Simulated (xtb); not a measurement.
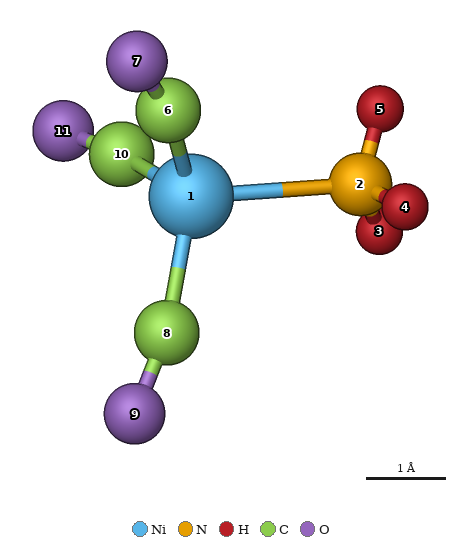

**Figure 1.** The input geometry (ball-and-stick view, seen at a tilt; atoms are numbered from 1 in the order of the input). Sticks mark near contacts.

## Run report: C$_{3}$H$_{3}$NNiO$_{3}$, frequency calculation (part 1 of 2)

C$_{3}$H$_{3}$NNiO$_{3}$ (Ni(NH3)(CO)3), computed with GFN2-xTB (xtb 6.7.1 later snapshot).

The geometry was optimised with GFN2-xTB.

The input (start.xyz)
```
11

Ni     0.00196     0.00119    -0.47628
N     -0.00636    -0.00346     1.72038
H     -0.95738     0.00144     2.07854
H      0.47192     0.81545     2.08556
H      0.46224    -0.82939     2.08228
C      1.72986    -0.00342    -0.97784
O      2.74024    -0.00617    -1.50288
C     -0.85513     1.49957    -0.98382
O     -1.35581     2.37551    -1.51158
C     -0.86345    -1.48993    -0.99097
O     -1.36806    -2.36081    -1.52340
```

File xtb.inp
```
$symmetry
   desy=0.05
$end
```

Hardware: 1 thread of Arm Neoverse V2, 24 GiB of memory available, shared host.

Command:
```bash
xtb start.xyz --input xtb.inp --gfn 2 --hess > run.log 2> xtb.err
```

What the program printed
```
* xtb version 6.7.1
   ID    Z sym.   atoms
    1   28 Ni     1
    2    7 N      2
    3    1 H      3-5
    4    6 C      6, 8, 10
    5    8 O      7, 9, 11

           -------------------------------------------------
          |                Calculation Setup                |
           -------------------------------------------------

          program call               : xtb start.xyz --input xtb.inp --gfn 2 --hess
          coordinate file            : start.xyz
          omp threads                :                     1

           -------------------------------------------------
          |                 G F N 2 - x T B                 |
           -------------------------------------------------

      * Hamiltonian:
        H0-scaling (s, p, d)           1.850000    2.230000    2.230000
        zeta-weighting                 0.500000
      * Dispersion:
        s8                             2.700000
        a1                             0.520000
        a2                             5.000000
        s9                             5.000000
      * Repulsion:
        kExp                           1.500000    1.000000
        rExp                           1.000000
      * Coulomb:
        alpha                          2.000000
        third order                    shell-resolved
        anisotropic                    true
        a3                             3.000000
        a5                             4.000000
        cn-shift                       1.200000
        cn-exp                         4.000000
        max-rad                        5.000000

          ...................................................
          :                      SETUP                      :
          :.................................................:
          :  # basis functions                  41          :
          :  # atomic orbitals                  40          :
          :  # shells                           20          :
          :  # electrons                        48          :
          :  max. iterations                   250          :
          :  Hamiltonian                  GFN2-xTB          :
          :  restarted?                      false          :
          :  GBSA solvation                  false          :
          :  PC potential                    false          :
          :  electronic temp.          300.0000000     K    :
          :  accuracy                    1.0000000          :
          :  -> integral cutoff          0.2500000E+02      :
          :  -> integral neglect         0.1000000E-07      :
          :  -> SCF convergence          0.1000000E-05 Eh   :
          :  -> wf. convergence          0.1000000E-03 e    :
          :  Broyden damping             0.4000000          :
          :  net charge                          0          :
          :  unpaired electrons                  0          :
          ...................................................

 iter      E             dE          RMSdq      gap      omega  full diag
   1    -27.9603478 -0.279603E+02  0.956E+00    4.29       0.0  T
   2    -28.0650152 -0.104667E+00  0.551E+00    3.22       1.0  T
   3    -28.0335213  0.314939E-01  0.298E+00    1.99       1.0  T
   4    -28.0803803 -0.468590E-01  0.255E+00    2.81       1.0  T
   5    -28.0891952 -0.881488E-02  0.110E+00    2.70       1.0  T
   6    -28.0910481 -0.185298E-02  0.655E-01    2.35       1.0  T
   7    -28.0929714 -0.192329E-02  0.232E-01    2.46       1.0  T
   8    -28.0930861 -0.114656E-03  0.378E-02    2.49       1.0  T
   9    -28.0930917 -0.560852E-05  0.100E-02    2.50       3.0  T
  10    -28.0930919 -0.172269E-06  0.167E-03    2.50      18.1  T
  11    -28.0930919  0.412286E-08  0.132E-03    2.50      22.9  T
  12    -28.0930919 -0.508501E-08  0.103E-03    2.50      29.2  T
  13    -28.0930919 -0.322004E-08  0.618E-04    2.50      48.8  T
  14    -28.0930919 -0.180133E-08  0.568E-05    2.50     530.4  T

   *** convergence criteria satisfied after 14 iterations ***

         #    Occupation            Energy/Eh            Energy/eV
      -------------------------------------------------------------
         1        2.0000           -0.7793828             -21.2081
       ...           ...                  ...                  ...
        18        2.0000           -0.4970187             -13.5246
        19        2.0000           -0.4725645             -12.8591
        20        2.0000           -0.4046371             -11.0107
        21        2.0000           -0.4046318             -11.0106
        22        2.0000           -0.3905163             -10.6265
        23        2.0000           -0.3863981             -10.5144
        24        2.0000           -0.3863882             -10.5142 (HOMO)
        25                         -0.2946247              -8.0171 (LUMO)
        26                         -0.2683949              -7.3034
        27                         -0.2683728              -7.3028
        28                         -0.2680669              -7.2945
        29                         -0.2550445              -6.9401
       ...                                ...                  ...
        40                          0.9568327              26.0367
      -------------------------------------------------------------
                  HL-Gap            0.0917635 Eh            2.4970 eV
             Fermi-level           -0.3405065 Eh           -9.2657 eV

 SCC (total)                   0 d,  0 h,  0 min,  0.007 sec
 SCC setup                      ...        0 min,  0.000 sec (  0.869%)
 Dispersion                     ...        0 min,  0.000 sec (  0.684%)
 classical contributions        ...        0 min,  0.000 sec (  0.090%)
 integral evaluation            ...        0 min,  0.001 sec ( 12.246%)
 iterations                     ...        0 min,  0.004 sec ( 61.911%)
 molecular gradient             ...        0 min,  0.002 sec ( 23.252%)
 printout                       ...        0 min,  0.000 sec (  0.806%)

         :::::::::::::::::::::::::::::::::::::::::::::::::::::
         ::                     SUMMARY                     ::
         :::::::::::::::::::::::::::::::::::::::::::::::::::::
         :: total energy             -27.820632989369 Eh    ::
         :: gradient norm              0.000076471778 Eh/a0 ::
         :: HOMO-LUMO gap              2.497011708388 eV    ::
         ::.................................................::
         :: SCC energy               -28.093055265857 Eh    ::
         :: -> isotropic ES            0.055916371336 Eh    ::
         :: -> anisotropic ES          0.003677422093 Eh    ::
         :: -> anisotropic XC          0.006427123381 Eh    ::
         :: -> dispersion             -0.007461060542 Eh    ::
         :: repulsion energy           0.272422276487 Eh    ::
         :: add. restraining           0.000000000000 Eh    ::
         :: total charge               0.000000000000 e     ::
         :::::::::::::::::::::::::::::::::::::::::::::::::::::

           -------------------------------------------------
          |                Numerical Hessian                |
           -------------------------------------------------
step length          :   0.00500
SCC accuracy         :   0.30000
Hessian scale factor :   1.00000
frozen atoms in %    :   0.00000    0
RMS gradient         :   0.00008
estimated CPU  time      0.00 min

writing file <hessian>, containing the non-mass-weighted Hessian matrix in atomic units (Eₕ/Bohr²).

 projected vibrational frequencies (cm⁻¹)
eigval :       -0.00    -0.00     0.00     0.00     0.00     0.00
eigval :       41.15    41.24    52.52    85.57    85.66    86.48
eigval :      188.93   225.31   225.34   346.57   370.63   429.64
eigval :      429.67   450.04   469.93   470.11   487.44   487.48
eigval :     1207.08  1529.67  1529.70  2060.21  2060.34  2104.54
eigval :     3393.44  3421.98  3422.09
           -------------------------------------------------
          |                Property Printout                |
           -------------------------------------------------

    * Orbital Energies and Occupations

         #    Occupation            Energy/Eh            Energy/eV
      -------------------------------------------------------------
         1        2.0000           -0.7793829             -21.2081
       ...           ...                  ...                  ...
        12        2.0000           -0.5980604             -16.2741
        13        2.0000           -0.5971731             -16.2499
        14        2.0000           -0.5517324             -15.0134
        15        2.0000           -0.5517296             -15.0133
        16        2.0000           -0.5401978             -14.6995
        17        2.0000           -0.4970244             -13.5247
        18        2.0000           -0.4970187             -13.5246
        19        2.0000           -0.4725644             -12.8591
        20        2.0000           -0.4046367             -11.0107
        21        2.0000           -0.4046314             -11.0106
        22        2.0000           -0.3905160             -10.6265
        23        2.0000           -0.3863977             -10.5144
        24        2.0000           -0.3863879             -10.5141 (HOMO)
        25                         -0.2946248              -8.0172 (LUMO)
        26                         -0.2683950              -7.3034
        27                         -0.2683730              -7.3028
        28                         -0.2680671              -7.2945
        29                         -0.2550446              -6.9401
        30                         -0.2549968              -6.9388
        31                         -0.0229709              -0.6251
        32                          0.1666339               4.5343
        33                          0.1666547               4.5349
        34                          0.5168560              14.0644
        35                          0.6778291              18.4447
       ...                                ...                  ...
        40                          0.9568328              26.0367
      -------------------------------------------------------------
                  HL-Gap            0.0917630 Eh            2.4970 eV
             Fermi-level           -0.3405064 Eh           -9.2656 eV

     #   Z          covCN         q      C6AA      α(0)
     1  28          3.164    -0.926   203.788    29.455
     2   7          3.097    -0.201    25.359     7.479
     3   1          0.860     0.186     1.182     1.703
     4   1          0.860     0.186     1.182     1.703
     5   1          0.860     0.186     1.182     1.703
     6   6          1.738     0.311    24.295     7.974
     7   8          0.856    -0.121    16.823     5.499
     8   6          1.738     0.311    24.295     7.974
     9   8          0.856    -0.121    16.823     5.499
    10   6          1.738     0.311    24.295     7.974
    11   8          0.856    -0.121    16.823     5.499

 Mol. C6AA /au·bohr⁶  :       2418.687310
 Mol. C8AA /au·bohr⁸  :      88425.676376
 Mol. α(0) /au        :         82.463246

Wiberg/Mayer (AO) data.
largest (>0.10) Wiberg bond orders for each atom

 ---------------------------------------------------------------------------
     #   Z sym  total        # sym  WBO       # sym  WBO       # sym  WBO
```

The xtb run behind this (11 atoms in its input) took 0.32 s of wall time on one thread of Arm Neoverse V2. The machine was shared with other jobs.
